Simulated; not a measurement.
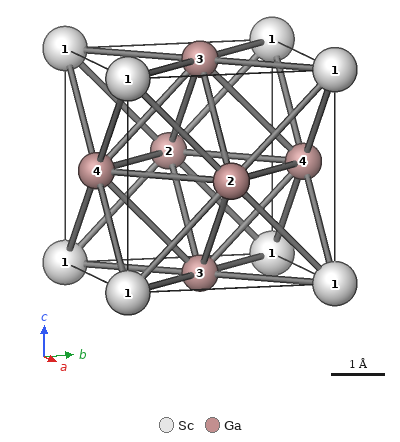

Fig. 1: The structure (ball-and-stick view of the cell of the calculation, seen slightly off an axis; atoms are numbered from 1 in the order of the input). An atom can appear more than once, as a periodic image. Near neighbours in the periodic cell (some may lie outside the picture): Sc has 12 Ga at 2.90 Å; Ga has 8 Ga at 2.90 Å and 4 Sc at 2.90 Å.

Single-point calculation of ScGa3

- system: ScGa3 (4 atoms in the cell)
- method: DFT, r2SCAN, plane waves, PAW, no spin polarisation

The structure was built on a prototype by a generator; it need not be a known phase. Figures and captions count atoms from 1; the log counts them from 0 in places.

Input:
```yaml
crystal:
  lattice:
    - [4.0950008473, 0.0, 0.0]
    - [0.0, 4.0950008473, 0.0]
    - [0.0, 0.0, 4.0950008473]
  atoms:
    - { symbol: Sc, position: [0.0, 0.0, 0.0] }
    - { symbol: Ga, position: [0.0, 0.5, 0.5] }
    - { symbol: Ga, position: [0.5, 0.5, 0.0] }
    - { symbol: Ga, position: [0.5, 0.0, 0.5] }
basis:
  ecutwfc: 500
  ecutrho_ratio: 4
kpoints:
  mp_grid: { grid: [8, 8, 8] }
hamiltonian:
  xc: r2scan
scf:
  occupations: { method: gaussian, width: 0.05 }
  lower_state_search: "off"
output:
  forces: true
  stress: true
```

Run on 4 threads of Arm Neoverse V1, 24 GiB of memory available, shared host.

Launched with:
```bash
dft run input.yaml --threads 4 --pin off --max-ram 9216MiB --backend cpu --events-out ev --progress --plain --runs-dir out
```

What the program printed:
```
Engine: dft, aarch64-unknown-linux-gnu
Pseudopotentials: kind: paw
Pseudopotential: Sc, paw, valence charge 11, recommended cutoff 500 eV (meta_gga), Sc.paw
Pseudopotential: Ga, paw, valence charge 13, recommended cutoff 500 eV (meta_gga), Ga.paw
Functional definition: r2SCAN
  parameter k0 = 0.174
  parameter k1 = 0.065
  parameter a1 = 4.9479
  exchange = r2scan_x(k0 = k0, k1 = k1, a1 = a1)
  correlation = r2scan_c
Crystal: 4 atoms, lattice volume = 68.669 Å³
Basis set: ecut = 500 eV, 1743 PW (Γ), exchange–correlation on 120×120×120 points (64 copies of the dense FFT grid, shifted against one another)
Bands: 29, of which v1, the nominal top of the filled ones, is band 25 counted from 1 (24 counted from 0)
Symmetry: 48 space group operations
Space group: Pm-3m (ITA 221), of the structure as read, at distance tolerance 4.1e-5 Å
k-points: 35 of 512
Non-local potential: Sc, projectors of the file, l = 0: 3, l = 1: 2, l = 2: 3, l = 3: 1
Non-local potential: Ga, projectors of the file, l = 0: 2, l = 1: 2, l = 2: 3, l = 3: 1
PAW form: soft (Blöchl's): semilocal exchange-correlation on the pseudo side does not see the compensation charge
PAW frozen core: Sc, regenerated for the run's functional (the file was generated under x = pbe(κ = 0.804, μ = 0.2195149727645171), c = pbe(β = 0.06672455060314922))
PAW frozen core: Ga, regenerated for the run's functional (the file was generated under x = pbe(κ = 0.804, μ = 0.2195149727645171), c = pbe(β = 0.06672455060314922))
PAW one-centre angular grid: Sc, 590 points (default); XC on 160 Gauss nodes
PAW one-centre angular grid: Ga, 590 points (default); XC on 160 Gauss nodes
Initial density: superposition of atomic densities (neutral atoms: chi_scale 0, normalization atom), corrected by the library's trained network
Initial wavefunctions: pseudopotential atomic-orbital guess
Functional: x = r2scan, c = r2scan; τ floored in thin density (d = 2e-4 eV/Å³)
SCF iter   1: F=-13513.391769 eV  HF=-13513.445182 eV  |F-HF|=5.34e-2  |Δ(HF+E_count)|=         —  Δρ=1.29e-2  dr2=1.11e-1  dr2_τ=8.31e-3  ethr=1.77e-3  ⟨swp⟩=5.6  Hψ=3722  notcnv=0
preconditioner: auto → Resta (q_TF=auto, 2.588 Å⁻¹)  ε∞=4.5  [insulator: Δε(μ)=0.139 eV  Ē_g=16.605 eV  σ=0.050 eV  W_gap=0.82  n_scr=18 (ndim 8)  ℏωp=31.0 eV  f_vac=0.000  D(μ)=0.52/eV (n_scr^D=0)  ε∞_Penn≈4.5]
SCF iter   2: F=-13513.477289 eV  HF=-13513.480352 eV  |F-HF|=3.06e-3  |Δ(HF+E_count)|=   3.52e-2  Δρ=3.05e-3  dr2=6.21e-3  dr2_τ=1.12e-3  ethr=2.21e-4  ⟨swp⟩=2.5  Hψ=2443  notcnv=0  defer=2
preconditioner: auto → Kerker (q_TF=auto, 2.588 Å⁻¹)  [metal: Δε(μ)=0.026 eV  Ē_g=16.337 eV  σ=0.050 eV  W_gap=0.27  n_scr=18 (ndim 8)  ℏωp=31.0 eV  f_vac=0.000  D(μ)=1.06/eV (n_scr^D=6)]
SCF iter   3: F=-13513.478995 eV  HF=-13513.479548 eV  |F-HF|=5.53e-4  |Δ(HF+E_count)|=   8.05e-4  Δρ=2.66e-3  dr2=4.23e-3  dr2_τ=6.47e-5  ethr=1.24e-5  ⟨swp⟩=2.0  Hψ=1678  notcnv=0  defer=2
SCF iter   4: F=-13513.479339 eV  HF=-13513.479648 eV  |F-HF|=3.09e-4  |Δ(HF+E_count)|=   1.00e-4  Δρ=8.76e-4  dr2=9.42e-4  dr2_τ=1.56e-5  ethr=8.45e-6  ⟨swp⟩=3.0  Hψ=1994  notcnv=0  defer=2
SCF iter   5: F=-13513.479592 eV  HF=-13513.479599 eV  |F-HF|=7.40e-6  |Δ(HF+E_count)|=   4.93e-5  Δρ=3.75e-4  dr2=1.95e-4  dr2_τ=7.89e-7  ethr=1.88e-6  ⟨swp⟩=2.1  Hψ=1793  notcnv=0  defer=2
SCF iter   6: F=-13513.479629 eV  HF=-13513.479626 eV  |F-HF|=2.62e-6  |Δ(HF+E_count)|=   2.71e-5  Δρ=6.63e-5  dr2=3.85e-6  dr2_τ=7.43e-8  ethr=3.89e-7  ⟨swp⟩=2.0  Hψ=1368  notcnv=0  defer=2
SCF iter   7: F=-13513.479627 eV  HF=-13513.479627 eV  |F-HF|=9.66e-8  |Δ(HF+E_count)|=   8.86e-7  Δρ=2.08e-5  dr2=4.85e-7  dr2_τ=6.34e-9  ethr=7.70e-9  ⟨swp⟩=2.6  Hψ=1800  notcnv=0  defer=2
SCF iter   8: F=-13513.479627 eV  HF=-13513.479627 eV  |F-HF|=1.08e-8  |Δ(HF+E_count)|=   1.66e-7  Δρ=4.30e-6  dr2=8.58e-9  dr2_τ=1.21e-9  ethr=2.00e-10  ⟨swp⟩=4.1  Hψ=3674  notcnv=0
SCF 1 converged in 8 iterations: F = -13513.479627 eV  dr2 = 8.58e-9
  greatest PAW one-centre occupation: 0.998 electrons in one spin orbital (limit 2), on the Sc atom at site 0 (counted from 0), in its partial waves of l = 0
SCF converged after 8 iterations
Free energy (F): -13513.479627 eV
Harris-Foulkes:  -13513.479627 eV  (|F-HF|=1.08e-8)
Internal energy: -13513.478378 eV  (E = F + TS)
E sigma→0 (E₀):  -13513.479002 eV
Entropy (-TS):   -0.001250 eV (-0.312 meV/atom)
Fermi energy:    11.909211 eV
--- Per-component energies (eV) ---
  E_band       = -201.435847
  E_kinetic    = 609.792144
  E_local      = -5858.771234  (includes V_loc(G=0)·N_el)
  E_nonlocal   = 1355.987819
  E_hartree    = 2690.695673
  E_xc         = -290.621205
  E_vxc        = -325.629463  (∫ρ·V_xc dr)
  E_paw        = -6968.285838  (= ΣΔE_a)
  E_vpaw       = -1383.675167  (= ΣTr[D̂ρ^β])
  E_aug_tail   = -0.000118  (compensation charges beyond the density's cutoff)
  E_vtau       = 19.469023  (kinetic-family band-sum trace: ∫τ·v_τ [+ j·A + Jᵃ·Aᵃ] dr)
  E_ewald      = -5050.077917
  E_core_change = -2.197701  (= ΣΔE_core)
  E_smearing   = -0.001250  (= −TS)
  E_closure    = -0.000000  (closes the sum)
  Σ components = -13513.479627   (vs F -13513.479627, Δ=0.00e0)
--- Forces (eV/Å), atoms counted from 1 ---
  atom   1  Sc     0.00000000     0.00000000     0.00000000
  atom   2  Ga     0.00000000    -0.00000000    -0.00000000
  atom   3  Ga     0.00000000    -0.00000000    -0.00000000
  atom   4  Ga     0.00000000    -0.00000000     0.00000000
  max |Σ_I F_I| component: 3.37e-29 eV/Å
--- Stress (GPa, compression-positive) ---
       -0.918489       0.000000       0.000000
        0.000000      -0.918489       0.000000
        0.000000       0.000000      -0.918489
  P = ⅓ Tr σ = -0.9185 GPa (-9.185 kbar)
```

Key numbers:

- outcome: converged
- space group (tolerance 0.01 Å): Pm-3m (221)
- electrons treated: 50
- free energy: −13513.4796 eV
- Fermi energy: 11.909 eV
- pressure: −0.92 GPa
- largest force (length of the vector): under 0.001 eV/Å
- wall time: 3.3 s (CPU time 12 s)
- peak memory: 0.53 GiB

Notes:

Settings chosen away from the usual ones: scf.lower_state_search = "off".
